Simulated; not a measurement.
# Geometry relaxation of C₃H₄Zn

- system: C₃H₄Zn
- method: RKS r2SCAN-D4/def2-TZVP

Figures and captions count atoms from 1; the log counts them from 0 in places.

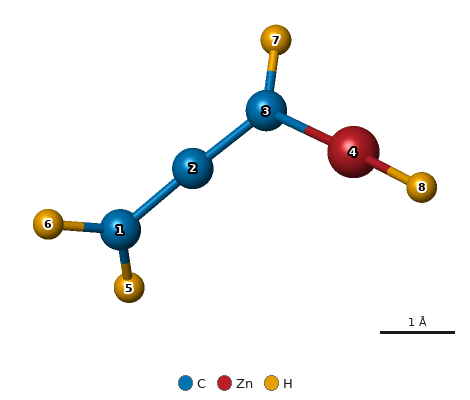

Figure 1. The structure as given in the input (ball-and-stick view, seen at a tilt; atoms are numbered from 1 in the order of the input). Sticks mark near contacts. Bond lengths as drawn: C–C 1.32 Å, C–H 1.10 to 1.11 Å, C–Zn 1.93 Å and H–Zn 1.54 Å.

## Input
```yaml
crystal:
  periodic: [false, false, false]
  atoms:
    - { symbol: C, position_ang: [-0.49186, 1.686991, -0.288898] }
    - { symbol: C, position_ang: [0.231995, 0.5961, -0.104508] }
    - { symbol: C, position_ang: [0.894744, -0.525432, 0.087179] }
    - { symbol: Zn, position_ang: [-0.105772, -2.152562, 0.370775] }
    - { symbol: H, position_ang: [-0.79909, 2.006542, -1.299397] }
    - { symbol: H, position_ang: [-0.795997, 2.323548, 0.559588] }
    - { symbol: H, position_ang: [2.001726, -0.500189, 0.080527] }
    - { symbol: H, position_ang: [-0.935747, -3.434988, 0.594725] }
basis:
  gaussian: { orbitals: def2-TZVP }
hamiltonian:
  xc: r2scan
  dispersion: d4
output:
  forces: true
relax:
  f_tol: 0.003
  max_steps: 120
```

Run as:
```bash
dft run input.yaml --threads 1 --pin off --max-ram 2560MiB --backend cpu --events-out ev --progress --plain --runs-dir out
```

## Log
```
The last accepted step is kept in [file] (removed where the run ends without a failure and the disk answers)
Engine: dft, aarch64-unknown-linux-gnu
Functional definition: r2SCAN
  parameter k0 = 0.174
  parameter k1 = 0.065
  parameter a1 = 4.9479
  exchange = r2scan_x(k0 = k0, k1 = k1, a1 = a1)
  correlation = r2scan_c
1176 factors; their error is unknown
mean field evaluation 1: about -51580.1635 eV, gradient 8.2e1 eV
mean field evaluation 2: about -51492.8608 eV, gradient 2.0e2 eV
mean field evaluation 4: about -51590.6482 eV, gradient 2.9e1 eV
mean field evaluation 8: about -51592.7125 eV, gradient 1.9e-1 eV
mean field evaluation 16: about -51592.6864 eV, gradient 1.1e-3 eV
mean field -51592.68644323 eV, -1895.9962560097 hartree, gradient 3.3e-5 eV, S^2 0.000000; 0 other end points of the search recorded, 0 dependent functions left out
the calculation of the forces begins
reference -51592.68645752 eV, -1895.9962565349 hartree; 26, 26 occupied and 139, 139 virtual orbitals, 1176 factors
relax step   1: F+E_penalty+E_count = -51592.72112778 eV  Δ(F+E_penalty+E_count) = +0.000e0 eV  max|allowed force component| = 5.958e-1 eV/Å  Δτ_max = 0.0000 Å  (32 SCF iters, accepted)
these checks for a lower state are left out or cut short: starts, cluster_reference, orbital_swaps, neighbouring_geometries, increment
1176 factors; their error is unknown
mean field -51592.71897643 eV, -1895.9974515827 hartree, gradient 1.3e-5 eV, S^2 0.000000; 0 other end points of the search recorded, 0 dependent functions left out
the calculation of the forces begins
reference -51592.71899070 eV, -1895.9974521072 hartree; 26, 26 occupied and 139, 139 virtual orbitals, 1176 factors
relax step   2: F+E_penalty+E_count = -51592.75382877 eV  Δ(F+E_penalty+E_count) = -3.270e-2 eV  max|allowed force component| = 1.785e-1 eV/Å  Δτ_max = 0.0311 Å  (35 SCF iters, accepted)
these checks for a lower state are left out or cut short: starts, cluster_reference, orbital_swaps, neighbouring_geometries, increment
1176 factors; their error is unknown
mean field evaluation 32: about -51592.6829 eV, gradient 2.6e-4 eV
mean field -51592.68287799 eV, -1895.9961249896 hartree, gradient 1.6e-5 eV, S^2 0.000000; 0 other end points of the search recorded, 0 dependent functions left out
the calculation of the forces begins
reference -51592.68289227 eV, -1895.9961255145 hartree; 26, 26 occupied and 139, 139 virtual orbitals, 1176 factors
relax step   3: F+E_penalty+E_count = -51592.71789496 eV  Δ(F+E_penalty+E_count) = +3.593e-2 eV  max|allowed force component| = 8.009e-1 eV/Å  Δτ_max = 0.1158 Å  (33 SCF iters, rejected (line search))
these checks for a lower state are left out or cut short: starts, cluster_reference, orbital_swaps, neighbouring_geometries, increment
1176 factors; their error is unknown
mean field -51592.72235881 eV, -1895.9975758829 hartree, gradient 1.3e-5 eV, S^2 0.000000; 0 other end points of the search recorded, 0 dependent functions left out
the calculation of the forces begins
reference -51592.72237307 eV, -1895.9975764070 hartree; 26, 26 occupied and 139, 139 virtual orbitals, 1176 factors
relax step   4: F+E_penalty+E_count = -51592.75733642 eV  Δ(F+E_penalty+E_count) = -3.508e-3 eV  max|allowed force component| = 9.983e-2 eV/Å  Δτ_max = 0.0578 Å  (35 SCF iters, accepted)
these checks for a lower state are left out or cut short: starts, cluster_reference, orbital_swaps, neighbouring_geometries, increment
1176 factors; their error is unknown
mean field -51592.72386728 eV, -1895.9976313182 hartree, gradient 1.3e-5 eV, S^2 0.000000; 0 other end points of the search recorded, 0 dependent functions left out
the calculation of the forces begins
reference -51592.72388152 eV, -1895.9976318418 hartree; 26, 26 occupied and 139, 139 virtual orbitals, 1176 factors
relax step   5: F+E_penalty+E_count = -51592.75884632 eV  Δ(F+E_penalty+E_count) = -1.510e-3 eV  max|allowed force component| = 1.361e-2 eV/Å  Δτ_max = 0.0123 Å  (35 SCF iters, accepted)
these checks for a lower state are left out or cut short: starts, cluster_reference, orbital_swaps, neighbouring_geometries, increment
1176 factors; their error is unknown
mean field -51592.72380827 eV, -1895.9976291498 hartree, gradient 1.3e-5 eV, S^2 0.000000; 0 other end points of the search recorded, 0 dependent functions left out
the calculation of the forces begins
reference -51592.72382252 eV, -1895.9976296733 hartree; 26, 26 occupied and 139, 139 virtual orbitals, 1176 factors
relax step   6: F+E_penalty+E_count = -51592.75879774 eV  Δ(F+E_penalty+E_count) = +4.858e-5 eV  max|allowed force component| = 2.127e-2 eV/Å  Δτ_max = 0.0135 Å  (35 SCF iters, rejected (line search))
these checks for a lower state are left out or cut short: starts, cluster_reference, orbital_swaps, neighbouring_geometries, increment
1176 factors; their error is unknown
mean field -51592.72393375 eV, -1895.9976337609 hartree, gradient 1.3e-5 eV, S^2 0.000000; 0 other end points of the search recorded, 0 dependent functions left out
the calculation of the forces begins
reference -51592.72394799 eV, -1895.9976342844 hartree; 26, 26 occupied and 139, 139 virtual orbitals, 1176 factors
relax step   7: F+E_penalty+E_count = -51592.75892460 eV  Δ(F+E_penalty+E_count) = -7.828e-5 eV  max|allowed force component| = 8.169e-3 eV/Å  Δτ_max = 0.0067 Å  (34 SCF iters, accepted)
these checks for a lower state are left out or cut short: starts, cluster_reference, orbital_swaps, neighbouring_geometries, increment
1176 factors; their error is unknown
mean field evaluation 64: about -51592.7495 eV, gradient 6.0e-1 eV
mean field -51592.72394153 eV, -1895.9976340468 hartree, gradient 1.3e-5 eV, S^2 0.000000; 0 other end points of the search recorded, 0 dependent functions left out
the calculation of the forces begins
reference -51592.72395577 eV, -1895.9976345702 hartree; 26, 26 occupied and 139, 139 virtual orbitals, 1176 factors
relax step   8: F+E_penalty+E_count = -51592.75894271 eV  Δ(F+E_penalty+E_count) = -1.811e-5 eV  max|allowed force component| = 1.201e-2 eV/Å  Δτ_max = 0.0072 Å  (35 SCF iters, accepted)
these checks for a lower state are left out or cut short: starts, cluster_reference, orbital_swaps, neighbouring_geometries, increment
1176 factors; their error is unknown
mean field -51592.72394620 eV, -1895.9976342186 hartree, gradient 1.3e-5 eV, S^2 0.000000; 0 other end points of the search recorded, 0 dependent functions left out
the calculation of the forces begins
reference -51592.72396044 eV, -1895.9976347420 hartree; 26, 26 occupied and 139, 139 virtual orbitals, 1176 factors
relax step   9: F+E_penalty+E_count = -51592.75895356 eV  Δ(F+E_penalty+E_count) = -1.085e-5 eV  max|allowed force component| = 2.115e-3 eV/Å  Δτ_max = 0.0022 Å  (36 SCF iters, accepted)
1176 factors; their error is unknown
mean field evaluation 96: about -51592.7521 eV, gradient 4.7e-3 eV
```

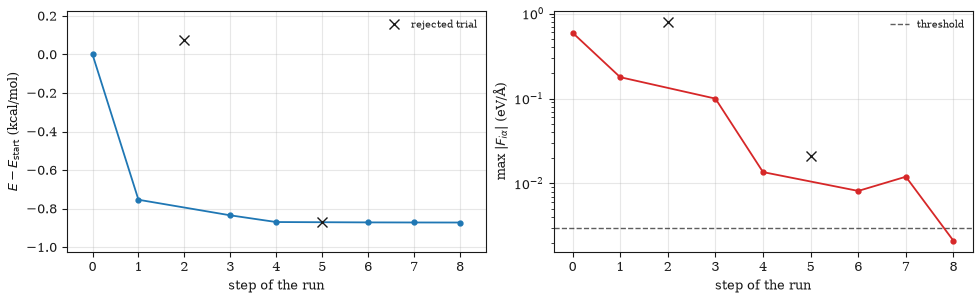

Figure 2. Progress of the relaxation, step by step (the first geometry is step 0 here and step 1 in the log).

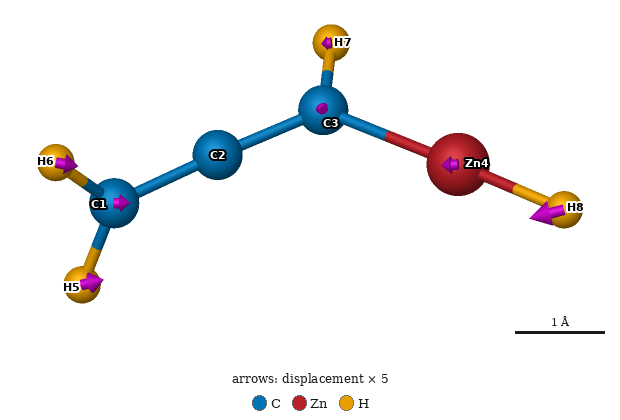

Figure 3. The starting structure with the displacements as pink arrows, magnified 5 times (ball-and-stick view, seen at a tilt). The two geometries are laid on each other by the best rigid fit. The atom that moves furthest after the best rigid fit is H8 (0.082 Å). Largest moves by element: H 0.082 Å, Zn 0.040 Å, C 0.037 Å. Among the contacts that change: Zn4–H8 1.544 → 1.524 Å, C1–H5 1.103 → 1.085 Å, C3–H7 1.107 → 1.089 Å, C3–Zn4 1.931 → 1.915 Å. The energy falls by 0.87 kcal/mol in 8 geometry steps. Largest force component: 0.6 eV/Å at the start, 0.0021 eV/Å at the end. The line search rejected the trial steps at points 2, 5 (counted from 0) and went back. (Atoms are counted from 1 in the order of the input.)

```
mean field -51592.72394620 eV, -1895.9976342186 hartree, gradient 1.3e-5 eV, S^2 0.000000; 1 other end points of the search recorded, 0 dependent functions left out
the calculation of the forces begins
reference -51592.72396044 eV, -1895.9976347420 hartree; 26, 26 occupied and 139, 139 virtual orbitals, 1176 factors
Total energy: -51592.75896780 eV, -1895.9989212387 hartree
Atom 0 at    -0.492868     1.650395    -0.282552 Å, force    -0.000484     0.000010    -0.000137 eV/Å
Atom 1 at     0.241150     0.583501    -0.100982 Å, force     0.001244    -0.001262     0.000319 eV/Å
Atom 2 at     0.912750    -0.515563     0.086288 Å, force    -0.002115     0.001210    -0.000361 eV/Å
Atom 3 at    -0.106711    -2.113303     0.363874 Å, force    -0.000251    -0.000379     0.000041 eV/Å
Atom 4 at    -0.800931     1.957527    -1.276340 Å, force     0.000074    -0.000203    -0.000338 eV/Å
Atom 5 at    -0.795785     2.272449     0.552991 Å, force     0.000053    -0.000188     0.000482 eV/Å
Atom 6 at     2.000792    -0.477060     0.076560 Å, force     0.001345     0.000121     0.000050 eV/Å
Atom 7 at    -0.958398    -3.357935     0.580151 Å, force     0.000133     0.000691    -0.000056 eV/Å
Dipole moment:     0.070932    -0.028177     0.004648 e Å
```

## Trajectory as extended XYZ (Å, eV, eV/Å), 9 frames, from step=1 to step=9
```
8
Properties=species:S:1:pos:R:3:forces:R:3 step=1 energy=-51592.72113
C    -0.4919    1.6870   -0.2889    0.1509  -0.2353   0.0340
C     0.2320    0.5961   -0.1045   -0.0101  -0.0487   0.0181
C     0.8947   -0.5254    0.0872   -0.0307   0.5958  -0.1049
Zn   -0.1058   -2.1526    0.3708   -0.0561  -0.0073   0.0000
H    -0.7991    2.0065   -1.2994    0.1863  -0.1996   0.5584
H    -0.7960    2.3235    0.5596    0.1887  -0.3739  -0.4610
H     2.0017   -0.5002    0.0805   -0.5790   0.0436  -0.0055
H    -0.9357   -3.4350    0.5947    0.1501   0.2254  -0.0392
8
Properties=species:S:1:pos:R:3:forces:R:3 step=2 energy=-51592.75383
C    -0.5022    1.6629   -0.2850    0.1121   0.1153  -0.0163
C     0.2235    0.5877   -0.1034   -0.0131  -0.0411   0.0110
C     0.8876   -0.5188    0.0851    0.0312   0.0621   0.0152
Zn   -0.1078   -2.1394    0.3665    0.0029   0.0288   0.0013
H    -0.7865    1.9893   -1.2854    0.0132  -0.0803   0.1630
H    -0.7689    2.3113    0.5503   -0.0095  -0.1567  -0.1337
H     1.9816   -0.4811    0.0834   -0.1785   0.0009  -0.0260
H    -0.9272   -3.4118    0.5884    0.0416   0.0709  -0.0145
8
Properties=species:S:1:pos:R:3:forces:R:3 step=3 energy=-51592.71790 accepted=F
C    -0.4313    1.6849   -0.2895   -0.8009   0.2646   0.3268
C     0.2626    0.6020   -0.0972   -0.0318   0.0146  -0.0011
C     0.8981   -0.5080    0.1014    0.2219  -0.3490  -0.1295
Zn   -0.1213   -2.1058    0.3729    0.0609   0.0549  -0.0284
H    -0.7921    1.9534   -1.2748    0.0864   0.0772  -0.0926
H    -0.8554    2.2347    0.5579    0.3702   0.0182  -0.2566
H     1.9819   -0.4977    0.0418    0.1557  -0.0171   0.1637
H    -0.9425   -3.3636    0.5875   -0.0624  -0.0634   0.0176
8
Properties=species:S:1:pos:R:3:forces:R:3 step=4 energy=-51592.75734
C    -0.4883    1.6599   -0.2844   -0.0023  -0.0827   0.0209
C     0.2349    0.5868   -0.1014    0.0694  -0.0934   0.0161
C     0.9033   -0.5147    0.0873   -0.0815  -0.0030  -0.0075
Zn   -0.0961   -2.1255    0.3668   -0.0238   0.0998  -0.0188
H    -0.7963    1.9599   -1.2783   -0.0257   0.0542  -0.0437
H    -0.7925    2.2741    0.5541   -0.0204   0.0686   0.0185
H     1.9888   -0.4794    0.0757    0.0962   0.0260   0.0017
H    -0.9537   -3.3611    0.5802   -0.0119  -0.0694   0.0130
8
Properties=species:S:1:pos:R:3:forces:R:3 step=5 energy=-51592.75885
C    -0.4905    1.6558   -0.2835   -0.0106   0.0040   0.0014
C     0.2355    0.5841   -0.1003    0.0065  -0.0090  -0.0019
C     0.9038   -0.5169    0.0875    0.0136   0.0128   0.0004
Zn   -0.1068   -2.1197    0.3650   -0.0016   0.0014   0.0013
H    -0.7972    1.9622   -1.2780    0.0006   0.0051   0.0060
H    -0.7882    2.2809    0.5518   -0.0048   0.0002  -0.0071
H     1.9921   -0.4756    0.0767   -0.0011  -0.0118  -0.0007
H    -0.9487   -3.3707    0.5809   -0.0026  -0.0026   0.0005
8
Properties=species:S:1:pos:R:3:forces:R:3 step=6 energy=-51592.75880 accepted=F
C    -0.4921    1.6535   -0.2829   -0.0060   0.0026  -0.0053
C     0.2375    0.5836   -0.1018    0.0213  -0.0017   0.0103
C     0.9084   -0.5158    0.0858   -0.0091  -0.0108  -0.0148
Zn   -0.1068   -2.1163    0.3661    0.0003   0.0005  -0.0089
H    -0.7921    1.9660   -1.2775   -0.0124  -0.0061   0.0024
H    -0.7988    2.2728    0.5534    0.0094   0.0039  -0.0011
H     1.9966   -0.4788    0.0732   -0.0041   0.0082   0.0153
H    -0.9527   -3.3649    0.5837    0.0007   0.0034   0.0022
8
Properties=species:S:1:pos:R:3:forces:R:3 step=7 energy=-51592.75893
C    -0.4916    1.6535   -0.2830   -0.0047  -0.0018  -0.0011
C     0.2378    0.5837   -0.1007    0.0082   0.0003   0.0001
C     0.9080   -0.5162    0.0869    0.0003   0.0020  -0.0005
Zn   -0.1069   -2.1167    0.3647    0.0003   0.0003  -0.0002
H    -0.7985    1.9608   -1.2772   -0.0006   0.0013   0.0010
H    -0.7922    2.2771    0.5522   -0.0017   0.0004   0.0000
H     1.9961   -0.4770    0.0764   -0.0005  -0.0027   0.0003
H    -0.9527   -3.3653    0.5807   -0.0014   0.0001   0.0004
8
Properties=species:S:1:pos:R:3:forces:R:3 step=8 energy=-51592.75894
C    -0.4925    1.6513   -0.2827   -0.0025   0.0004  -0.0002
C     0.2406    0.5839   -0.1009    0.0066  -0.0119   0.0021
C     0.9117   -0.5157    0.0865   -0.0046   0.0120  -0.0024
Zn   -0.1063   -2.1141    0.3641   -0.0105  -0.0118   0.0020
H    -0.8006    1.9582   -1.2765    0.0003   0.0006  -0.0002
H    -0.7951    2.2735    0.5528    0.0002   0.0003   0.0002
H     1.9998   -0.4771    0.0765    0.0028  -0.0002   0.0002
H    -0.9577   -3.3600    0.5803    0.0078   0.0107  -0.0017
8
Properties=species:S:1:pos:R:3:forces:R:3 step=9 energy=-51592.75895
C    -0.4929    1.6504   -0.2826   -0.0005   0.0000  -0.0001
C     0.2412    0.5835   -0.1010    0.0012  -0.0013   0.0003
C     0.9127   -0.5156    0.0863   -0.0021   0.0012  -0.0004
Zn   -0.1067   -2.1133    0.3639   -0.0003  -0.0004   0.0000
H    -0.8009    1.9575   -1.2763    0.0001  -0.0002  -0.0003
H    -0.7958    2.2724    0.5530    0.0001  -0.0002   0.0005
H     2.0008   -0.4771    0.0766    0.0013   0.0001   0.0001
H    -0.9584   -3.3579    0.5802    0.0001   0.0007  -0.0001
```

## Key numbers

- outcome: converged
- total energy: −51592.7590 eV
- mean-field energy: −51592.7240 eV
- largest force (length of the vector) at the end: 0.002 eV/Å
- hardware: 1 thread of Arm Neoverse V1, 24 GiB of memory available, shared host
- wall time: 1.9 min
- peak memory: 0.34 GiB
